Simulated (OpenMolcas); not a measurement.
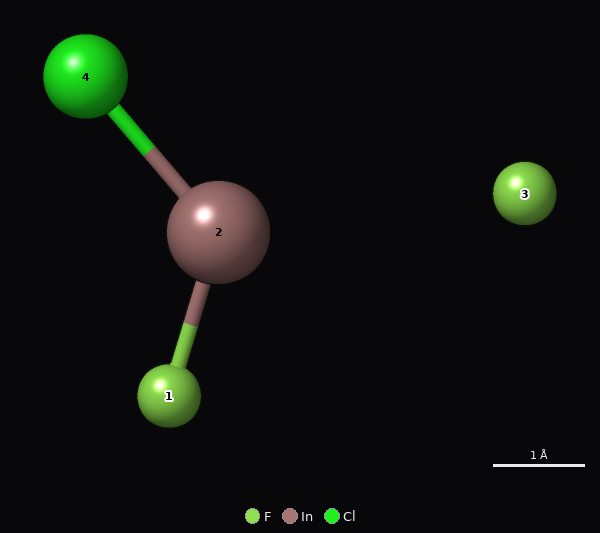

The input geometry (ball-and-stick view, seen on its broad side; atoms are numbered from 1 in the order of the input). Sticks mark near contacts. Bond lengths as drawn: Cl–In 2.28 Å and F–In 1.92 Å.

# InClF₂: single-point calculation (part 1 of 2)

System: InClF₂.
Method: NEVPT2/def2-SVP (OpenMolcas 26.06).

A bond length was changed on purpose from its optimised value.

## What the program printed
```
--- Start Module: gateway ---

                                              &GATEWAY

                       available to each process: 1.9 GB of memory, 1 thread

 Basis Set     1 Label: F.DEF2-SVP
 Basis set is read from library:.
 basistype.tbl is not found

 Basis Set     2 Label: IN.DEF2-SVP
 Basis set is read from library:.
 basistype.tbl is not found

 Basis Set     3 Label: F.DEF2-SVP
 Basis set is read from library:.
 basistype.tbl is not found

 Basis Set     4 Label: CL.DEF2-SVP
 Basis set is read from library:.
 basistype.tbl is not found

++    Symmetry information:
      ---------------------

                    Character Table for C1

                             E
                    a        1  x, y, xy, Rz, z, xz, Ry, yz, Rx, I
--

++    Basis set information:
      ----------------------

      Basis set label: F.DEF2-SVP.........

      Electronic valence basis set:
      ------------------
      Associated Effective Charge   9.000000 au
      Associated Actual Charge      9.000000 au
      Nuclear Model: Point charge

      Shell  nPrim  nBasis  Cartesian Spherical Contaminant
         s       7       3        X
         p       4       2        X
         d       1       1                 X

      Basis set label: IN.DEF2-SVP....ECP.....

      Electronic valence basis set:
      ------------------
      Associated Effective Charge  21.000000 au
      Associated Actual Charge     49.000000 au
      Nuclear Model: Point charge

      Shell  nPrim  nBasis  Cartesian Spherical Contaminant
         s      10       4        X
         p       7       4        X
         d       6       2                 X

      Pseudo Potential specification:
      =======================================

      Number of Core Electrons:  28

      Potential  nTerms
           H       2
         s-H       4
         p-H       6
         d-H       6

      Effective Core Potential specification:
      =======================================

      Basis set label: F.DEF2-SVP.........

      Electronic valence basis set:
      ------------------
      Associated Effective Charge   9.000000 au
      Associated Actual Charge      9.000000 au
      Nuclear Model: Point charge

      Shell  nPrim  nBasis  Cartesian Spherical Contaminant
         s       7       3        X
         p       4       2        X
         d       1       1                 X

      Basis set label: CL.DEF2-SVP.........

      Electronic valence basis set:
      ------------------
      Associated Effective Charge  17.000000 au
      Associated Actual Charge     17.000000 au
      Nuclear Model: Point charge

      Shell  nPrim  nBasis  Cartesian Spherical Contaminant
         s      10       4        X
         p       7       3        X
         d       1       1                 X
--

++    Molecular structure info:
      -------------------------

                    ************************************************
                    **** Cartesian Coordinates / bohr, angstrom ****
                    ************************************************

     Center  Label                x              y              z                     x              y              z
        1      F1              -0.074903       3.701509       4.073036             -0.039637       1.958754       2.155358
        2      IN2             -1.098190       2.463549       0.814204             -0.581137       1.303654       0.430858
        3      F3               1.571307      -3.251652      -0.911037              0.831500      -1.720700      -0.482100
        4      CL4             -3.852655       4.592892      -1.714061             -2.038737       2.430454      -0.907042

                    ***************************************
                    *    InterNuclear Distances / bohr    *
                    ***************************************

               1 F1            2 IN2           3 F3            4 CL4
    1 F1       0.000000
    2 IN2      3.633132        0.000000
    3 F3       8.711913        6.539586        0.000000
    4 CL4      6.968247        4.302709        9.570845        0.000000

                    *******************************************
                    *    InterNuclear Distances / angstrom    *
                    *******************************************

               1 F1            2 IN2           3 F3            4 CL4
    1 F1       0.000000
    2 IN2      1.922571        0.000000
    3 F3       4.610146        3.460600        0.000000
    4 CL4      3.687438        2.276895        5.064673        0.000000
--

            Nuclear Potential Energy            211.13353267 au

--- Stop Module: gateway /rc=_RC_ALL_IS_WELL_ ---

--- Start Module: seward ---

                                              &SEWARD

                       available to each process: 1.9 GB of memory, 1 thread

               SEWARD will generate:
                  Multipole Moment integrals up to order  2
                  Kinetic Energy integrals
                  Nuclear Attraction integrals (point charge)
                  One-Electron Hamiltonian integrals modified with ECP contributions
                  Velocity integrals
                  Pseudo Potential integrals
                  Orbital angular momentum around ( -1.2375   2.4071   0.4987 )
                  Velocity quadrupole around ( -1.2375   2.4071   0.4987 )
                  Two-Electron Repulsion integrals

                   Integrals are discarded if absolute value <: 1.00E-14
                   Integral cutoff threshold is set to       <: 1.00E-16

            Nuclear Potential Energy            211.13353267 au

      Basis set specifications :
      Symmetry species         a
      Basis functions           72

--- Stop Module: seward /rc=_RC_ALL_IS_WELL_ ---
--- Module seward spent 1 second ---

--- Start Module: rasscf ---

                                              &RASSCF

                       available to each process: 1.9 GB of memory, 1 thread

      Header of the ONEINT file:
      --------------------------

      OrdInt status: non-squared

      Cartesian coordinates in angstrom:
      -----------------------------------------------------
      No.  Label        X            Y            Z
      -----------------------------------------------------
       1   F1        -0.03963700   1.95875400   2.15535800
       2   IN2       -0.58113700   1.30365400   0.43085800
       3   F3         0.83150000  -1.72070000  -0.48210000
       4   CL4       -2.03873700   2.43045400  -0.90704200
      -----------------------------------------------------
      Nuclear repulsion energy =  211.13353267

++    Wave function specifications:
      -----------------------------

      Number of closed shell electrons          54
      Number of electrons in active shells       2
      Max number of holes in RAS1 space          0
      Max nr of electrons in RAS3 space          0
      Number of inactive orbitals               27
      Number of active orbitals                  2
      Number of secondary orbitals              43
      Spin quantum number                      0.0
      State symmetry                             1
--

++    Orbital specifications:
      -----------------------

      Symmetry species                           1
                                                 a
      Frozen orbitals                            0
      Inactive orbitals                         27
      Active orbitals                            2
      RAS1 orbitals                              0
      RAS2 orbitals                              2
      RAS3 orbitals                              0
      Secondary orbitals                        43
      Deleted orbitals                           0
      Number of basis functions                 72
--

++    CI expansion specifications:
      ----------------------------

      Number of CSFs                             3
      Number of spin combinations                3
      Number of determinants                     4
      Number of root(s) required                 1
      Root chosen for geometry opt.              1
      CI root used                               1

      highest root included in the CI            1
      max. size of the explicit Hamiltonian      3
--

++    Optimization specifications:
      ----------------------------

      RASSCF algorithm: Conventional
      Maximum number of macro iterations       200
      Maximum number of SX iterations          100
      Threshold for RASSCF energy            1.000E-08
      Threshold for max MO rotation          1.000E-01
      Threshold for max BLB element          1.000E-04
      Level shift parameter                  5.000E-01
      Make Quasi-Newton update
--

      The MO-coefficients are taken from the file:
      step2.RasOrb
      Title: RASSCF average (pseudo-natural) orbitals

      Total molecular charge    0.00

      ************************************************************************************************************************
      *                                            Wave function control section                                             *
      ************************************************************************************************************************

                                         RASSCF iterations: Energy and convergence statistics
                                         ----------------------------------------------------

          iter iter root      energy       change     param      element    value   shift minimum  type update hh:mm:ss
 Nr of preliminary CI iterations:   1
        1   1    3    1  -847.26857757    0.00E+00   2.66E-06   20  51 1  4.26E-06   0.32   0.00    SX    NO    0:00:00
        2   1    3    1  -847.26857757   -7.44E-11  -1.65E-06   27  31 1  1.66E-06   0.32   0.00    SX    NO    0:00:00
        3   1    3    1  -847.26857757   -1.83E-11  -8.82E-07   27  31 1  1.06E-06   0.32   0.00    SX    NO    0:00:00
        4   1    3    1  -847.26857757   -1.11E-11  -5.28E-07   27  31 1  7.00E-07   0.32   0.00    SX    NO    0:00:00
      Convergence after  4 iterations
        5   1    3    1  -847.26857757   -1.48E-12  -5.28E-07   27  31 1  4.58E-07   0.32   0.00    SX    NO    0:00:00

      ************************************************************************************************************************
                                                      Wave function printout:
                       occupation of active orbitals, and spin coupling of open shells (u,d: Spin up or down)
      ************************************************************************************************************************

      Note: transformation to natural orbitals
      has been made, which may change the order of the CSFs.

      printout of CI-coefficients larger than  0.05 for root  1
      energy=    -847.268578
      conf/sym  11     Coeff  Weight
             1  20  -0.82505 0.68071
             3  02   0.56506 0.31929

      Natural orbitals and occupation numbers for root  1
      sym 1:   1.361412   0.638588

      ************************************************************************************************************************
      *                                                    Final results                                                     *
      ************************************************************************************************************************

++    Final optimization conditions:
      ------------------------------

      Average CI energy                            -847.26857757
      RASSCF energy for state  1                   -847.26857757
      Super-CI energy                                -0.00000000
      RASSCF energy change                           -0.00000000
      Max change in MO coefficients              -1.329E-06
      Max non-diagonal density matrix element    -5.278E-07
      Maximum BLB matrix element                  4.578E-07
      (orbital pair  27,  31 in symmetry   1)
      Norm of electronic gradient            1.226E-06
--

      Final state energy(ies):
      ------------------------

::    RASSCF root number  1 Total energy:   -847.26857757

++    Molecular orbitals:
      -------------------

      Pseudonatural active orbitals and approximate occupation numbers

      MOLECULAR ORBITALS FOR SYMMETRY SPECIES 1: a
```

Timing: the OpenMolcas run behind this (4 atoms in its input) took 3.6 s (wall time) on one thread of Arm Neoverse V2. The command was `pymolcas step5.input > step5.log`. The host was shared, so the time is rough.
